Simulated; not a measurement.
System: ZrTaSiBiO₈, space group P1, 24 atoms in the cell.

```yaml
crystal:
  lattice:
    - [-5.44390, 5.40145, -0.03432]
    - [-5.06035, 0.33807, 5.51738]
    - [0.05055, 5.40961, 5.90769]
  atoms:
    - { symbol: O, position: [0.87950, 0.78864, 0.48002] }
    - { symbol: O, position: [0.31129, 0.01798, 0.36540] }
    - { symbol: O, position: [0.79929, 0.26947, 0.40356] }
    - { symbol: O, position: [0.97377, 0.87410, 0.77821] }
    - { symbol: O, position: [0.48124, 0.32360, 0.35582] }
    - { symbol: O, position: [0.41587, 0.81609, 0.78588] }
    - { symbol: O, position: [0.77492, 0.41937, 0.95456] }
    - { symbol: O, position: [0.40339, 0.37261, 0.99054] }
    - { symbol: O, position: [0.55454, 0.73525, 0.09723] }
    - { symbol: O, position: [0.15937, 0.65336, 0.19236] }
    - { symbol: O, position: [0.69403, 0.96621, 0.14026] }
    - { symbol: O, position: [0.57949, 0.57682, 0.51582] }
    - { symbol: O, position: [0.14797, 0.11273, 0.10691] }
    - { symbol: O, position: [0.24358, 0.58621, 0.52494] }
    - { symbol: O, position: [0.49954, 0.18043, 0.74876] }
    - { symbol: O, position: [0.03941, 0.32536, 0.58281] }
    - { symbol: Si, position: [0.08995, 0.55982, 0.45073] }
    - { symbol: Si, position: [0.52275, 0.39166, 0.50541] }
    - { symbol: Zr, position: [0.03431, 0.96478, 0.48095] }
    - { symbol: Zr, position: [0.56703, 0.86033, 0.47782] }
    - { symbol: Ta, position: [0.44263, 0.06447, 0.04429] }
    - { symbol: Ta, position: [0.46645, 0.54286, 0.04416] }
    - { symbol: Bi, position: [0.00036, 0.06603, 0.91411] }
    - { symbol: Bi, position: [0.90348, 0.52853, 0.06485] }
```

Level of theory: DFT PBE, scalar-relativistic, plane waves, PAW, no spin polarisation, 4×4×4 k mesh.

What does the calculation give for the electronic structure?

There is a gap; over the k points computed it is 3.14 eV. By projected weight, the top eV of the valence band is O almost alone; the bottom eV of the conduction band is Ta (40 %), Bi (30 %), O (15 %) and Zr (15 %).

The structure was built from a prototype or by substitution, so it need not be a known phase. Spin-orbit coupling is left out, which matters for Bi and Ta.

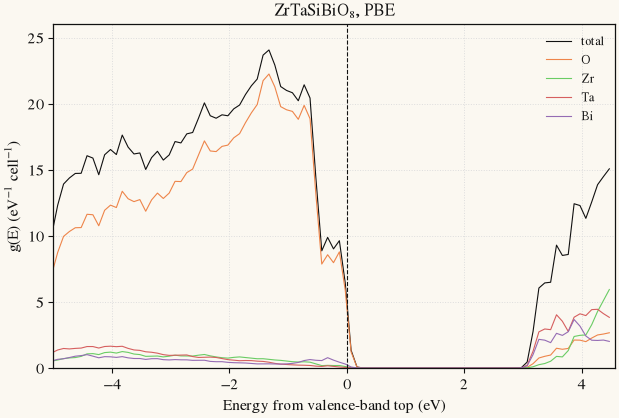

Density of states. Energies are counted from the top of the valence band. The partial curves are projected on Löwdin-orthogonalised atomic shells.

Timing: the PBE single point behind this (24 atoms in its input) took 26 s of wall time on 4 threads of Intel Xeon 6975P-C (Granite Rapids), with a peak memory of 1.5 GiB. Command: `dft run input.yaml --threads 4 --pin off --max-ram 9216MiB --backend cpu --events-out ev --progress --plain --runs-dir out`. The host was shared with other jobs. The program was a development build.
